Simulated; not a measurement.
## LuSe: single-point calculation

System: LuSe (Fm-3m, 2 atoms in the cell).
Method: DFT, r2SCAN, plane waves, PAW, no spin polarisation.

The structure was built on a prototype by a generator; it need not be a known phase.

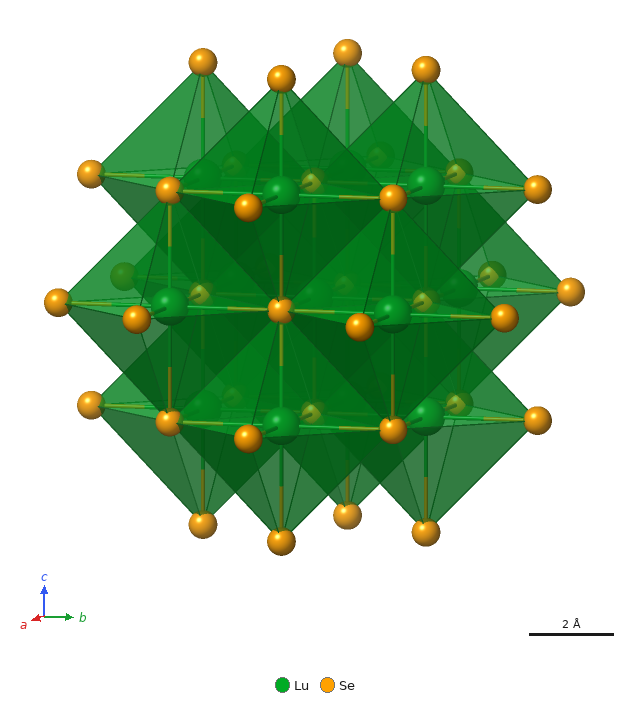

Fig. 1: The input geometry (polyhedral view of the cell 4 times as large as that of the calculation, set on its symmetry axes, seen slightly off an axis; polyhedra are completed across the faces of the cell).

**Key numbers**

```json
{"quantity": "outcome", "value": "converged"}
{"quantity": "space group (tolerance 0.01 Å)", "value": "Fm-3m (225)"}
{"quantity": "electrons treated", "value": "41"}
{"quantity": "free energy", "value": "−20225.3814 eV"}
{"quantity": "Fermi energy", "value": "16.011 eV"}
{"quantity": "pressure", "value": "1.70 GPa"}
{"quantity": "largest force (length of the vector)", "value": "under 0.001 eV/Å"}
{"quantity": "hardware", "value": "4 threads of Arm Neoverse V1, 24 GiB of memory available, shared host"}
{"quantity": "wall time", "value": "1.2 s (CPU time 3 s)"}
{"quantity": "peak memory", "value": "0.39 GiB"}
```

Settings chosen away from the usual ones: kpoints.mp_grid.grid = [4, 4, 4], hamiltonian.xc = "r2scan". These settings are looser than, or depart from, a standard set-up, so the numbers are not reference values for this system. The program warns: the cutoff is below the recommended one.

**Input**
```yaml
crystal:
  lattice:
    - [0.0, 2.7880013778, 2.7880013778]
    - [2.7880013778, 0.0, 2.7880013778]
    - [2.7880013778, 2.7880013778, 0.0]
  atoms:
    - { symbol: Lu, position: [0.5, 0.5, 0.5] }
    - { symbol: Se, position: [0.0, 0.0, 0.0] }
basis:
  ecutwfc: 420
  ecutrho_ratio: 4
kpoints:
  mp_grid: { grid: [4, 4, 4] }
hamiltonian:
  xc: r2scan
scf:
  occupations: { method: gaussian, width: 0.05 }
output:
  forces: true
  stress: true
  write_density: true
  write_potential: true
  elf: true
  volumetric_format: npy
```

Run as:
```bash
dft run input.yaml --threads 4 --pin off --max-ram 6144MiB --backend cpu --events-out ev --progress --plain --runs-dir out
```

**What the program printed**
```
Warning: basis.ecutwfc = 420 eV is below the records' recommended 500 eV, and the density's cutoff is lower with it unless basis.ecutrho_ratio is high enough to keep the records' density cutoff: compare with a run at a higher cutoff
Warning: basis.ecutrho_ratio = 4 (ecutrho = 1680 eV) is below the records' recommended 2000 eV
Engine: dft, aarch64-unknown-linux-gnu
Pseudopotentials: kind: paw
Pseudopotential: Lu, paw, valence charge 25, recommended cutoff 500 eV (meta_gga), Lu.paw
Pseudopotential: Se, paw, valence charge 16, recommended cutoff 500 eV (meta_gga), Se.paw
Functional definition: r2SCAN
  parameter k0 = 0.174
  parameter k1 = 0.065
  parameter a1 = 4.9479
  exchange = r2scan_x(k0 = k0, k1 = k1, a1 = a1)
  correlation = r2scan_c
Crystal: 2 atoms, lattice volume = 43.342 Å³
Basis set: ecut = 420 eV, 869 PW (Γ), exchange–correlation on 108×108×108 points (64 copies of the dense FFT grid, shifted against one another)
Bands: 25, of which v1, the nominal top of the filled ones, is band 21 counted from 1 (20 counted from 0)
Symmetry: 48 space group operations
Space group: Fm-3m (ITA 225), of the structure as read, at distance tolerance 3.5e-5 Å
k-points: 8 of 64
Non-local potential: Lu, projectors of the file, l = 0: 3, l = 1: 2, l = 2: 2, l = 3: 3
Non-local potential: Se, projectors of the file, l = 0: 2, l = 1: 2, l = 2: 3, l = 3: 1
PAW form: soft (Blöchl's): semilocal exchange-correlation on the pseudo side does not see the compensation charge
PAW frozen core: Lu, regenerated for the run's functional (the file was generated under x = pbe(κ = 0.804, μ = 0.2195149727645171), c = pbe(β = 0.06672455060314922))
PAW frozen core: Se, regenerated for the run's functional (the file was generated under x = pbe(κ = 0.804, μ = 0.2195149727645171), c = pbe(β = 0.06672455060314922))
PAW one-centre angular grid: Lu, 974 points (default); XC on 160 Gauss nodes
PAW one-centre angular grid: Se, 590 points (default); XC on 160 Gauss nodes
Initial density: superposition of atomic densities (neutral atoms: chi_scale 0, normalization atom), corrected by the library's trained network
Initial wavefunctions: pseudopotential atomic-orbital guess
Functional: x = r2scan, c = r2scan; τ floored in thin density (d = 2e-4 eV/Å³)
SCF iter   1: F=—  HF=-20225.362121 eV  |F-HF|=—  |Δ(HF+E_count)|=         —  Δρ=8.16e-3  dr2=2.23e-2  dr2_τ=2.10e-2  ethr=1.77e-3  ⟨swp⟩=5.4  Hψ=925  notcnv=0
preconditioner: auto → none  [insulator: Δε(μ)=0.243 eV  Ē_g=14.394 eV  σ=0.050 eV  W_gap=0.96  n_scr=14 (ndim 8)  ℏωp=30.4 eV  f_vac=0.000  D(μ)=1.89/eV (n_scr^D=14)  ε∞_Penn≈5.5]
SCF iter   2: F=—  HF=-20225.394455 eV  |F-HF|=—  |Δ(HF+E_count)|=   3.23e-2  Δρ=7.14e-3  dr2=1.53e-2  dr2_τ=3.15e-3  ethr=5.45e-5  ⟨swp⟩=3.4  Hψ=655  notcnv=0  defer=4
SCF iter   3: F=—  HF=-20225.381033 eV  |F-HF|=—  |Δ(HF+E_count)|=   1.34e-2  Δρ=2.25e-3  dr2=1.04e-3  dr2_τ=1.24e-4  ethr=3.73e-5  ⟨swp⟩=2.9  Hψ=539  notcnv=0  defer=4
SCF iter   4: F=—  HF=-20225.381367 eV  |F-HF|=—  |Δ(HF+E_count)|=   3.34e-4  Δρ=8.01e-4  dr2=8.40e-5  dr2_τ=1.43e-5  ethr=2.53e-6  ⟨swp⟩=2.2  Hψ=370  notcnv=0  defer=4
SCF iter   5: F=—  HF=-20225.381429 eV  |F-HF|=—  |Δ(HF+E_count)|=   6.14e-5  Δρ=9.69e-5  dr2=2.21e-6  dr2_τ=1.82e-7  ethr=2.05e-7  ⟨swp⟩=2.0  Hψ=297  notcnv=0  defer=4
SCF iter   6: F=—  HF=-20225.381430 eV  |F-HF|=—  |Δ(HF+E_count)|=   1.19e-6  Δρ=1.92e-5  dr2=1.18e-7  dr2_τ=6.47e-9  ethr=5.39e-9  ⟨swp⟩=2.8  Hψ=404  notcnv=0  defer=4
SCF iter   7: F=-20225.381430 eV  HF=-20225.381430 eV  |F-HF|=2.52e-9  |Δ(HF+E_count)|=   1.45e-8  Δρ=3.79e-6  dr2=7.81e-9  dr2_τ=3.25e-10  ethr=2.44e-10  ⟨swp⟩=14.0  Hψ=1885  notcnv=0
SCF 1 converged in 7 iterations: F = -20225.381430 eV  dr2 = 7.81e-9
  greatest PAW one-centre occupation: 1.000 electrons in one spin orbital (limit 2), on the Se atom at site 1 (counted from 0), in its partial waves of l = 2
```

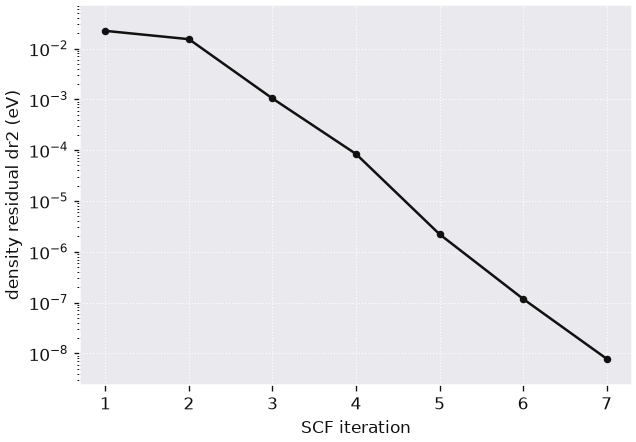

Fig. 2: Convergence of the self-consistent field: density residual dr2 against the SCF iteration. The residual falls at every step.

```
SCF converged after 7 iterations
Free energy (F): -20225.381430 eV
Harris-Foulkes:  -20225.381430 eV  (|F-HF|=2.52e-9)
Internal energy: -20225.379068 eV  (E = F + TS)
E sigma→0 (E₀):  -20225.380249 eV
Entropy (-TS):   -0.002362 eV (-1.181 meV/atom)
Fermi energy:    16.011250 eV
--- Per-component energies (eV) ---
  E_band       = -284.864978
  E_kinetic    = 543.480630
  E_local      = -8560.784339  (includes V_loc(G=0)·N_el)
  E_nonlocal   = -26.128474
  E_hartree    = 3784.456466
  E_xc         = -315.804447
  E_vxc        = -401.724614  (∫ρ·V_xc dr)
  E_paw        = -9308.286121  (= ΣΔE_a)
  E_vpaw       = 570.401847  (= ΣTr[D̂ρ^β])
  E_aug_tail   = -0.000550  (compensation charges beyond the density's cutoff)
  E_vtau       = 20.979033  (kinetic-family band-sum trace: ∫τ·v_τ [+ j·A + Jᵃ·Aᵃ] dr)
  E_ewald      = -6341.224985
  E_core_change = -1.087247  (= ΣΔE_core)
  E_smearing   = -0.002362  (= −TS)
  E_closure    = -0.000000  (closes the sum)
  Σ components = -20225.381430   (vs F -20225.381430, Δ=0.00e0)
--- Forces (eV/Å), atoms counted from 1 ---
  atom   1  Lu     0.00000000    -0.00000000     0.00000000
  atom   2  Se    -0.00000000     0.00000000     0.00000000
  max |Σ_I F_I| component: 9.07e-29 eV/Å
--- Stress (GPa, compression-positive) ---
        1.697203       0.000000       0.000000
        0.000000       1.697203       0.000000
       -0.000000       0.000000       1.697203
  P = ⅓ Tr σ = 1.6972 GPa (16.972 kbar)
--- Band table (eV; the first three rows and the last of 8) ---
  k-point 0: bands = ["-42.8963", "-34.0458", "-34.0458", "-34.0327", "-34.0327", "-34.0327", "-12.9346", "-12.9346", "-12.9346", "-0.3579", "9.7894", "9.7894", "9.7894", "9.9412", "9.9830", "9.9830", "9.9830", "12.9927", "12.9927", "12.9927", "16.1847", "16.1847", "16.1847", "17.1075", "17.1075"]
  k-point 1: bands = ["-42.8936", "-34.0458", "-34.0458", "-34.0327", "-34.0326", "-34.0326", "-13.0325", "-12.9407", "-12.9407", "0.2401", "9.4943", "9.8382", "9.8382", "9.9525", "9.9630", "9.9630", "9.9839", "10.4733", "11.6488", "11.6488", "16.6139", "17.3201", "17.3201", "19.6272", "19.6272"]
  k-point 2: bands = ["-42.8910", "-34.0459", "-34.0459", "-34.0326", "-34.0324", "-34.0324", "-13.1271", "-12.9469", "-12.9469", "0.9632", "8.1582", "9.9404", "9.9404", "9.9473", "9.9605", "9.9605", "9.9849", "9.9849", "10.7487", "10.7487", "18.1318", "19.1441", "19.2144", "19.2144", "22.1391"]
  k-point 7: bands = ["-42.8895", "-34.0457", "-34.0452", "-34.0325", "-34.0325", "-34.0321", "-13.0376", "-13.0376", "-13.0010", "0.7866", "9.7104", "9.8377", "9.8377", "9.9538", "9.9538", "9.9679", "9.9800", "10.3836", "10.3836", "10.4806", "17.4212", "17.4212", "18.3101", "20.0729", "20.2816"]
```
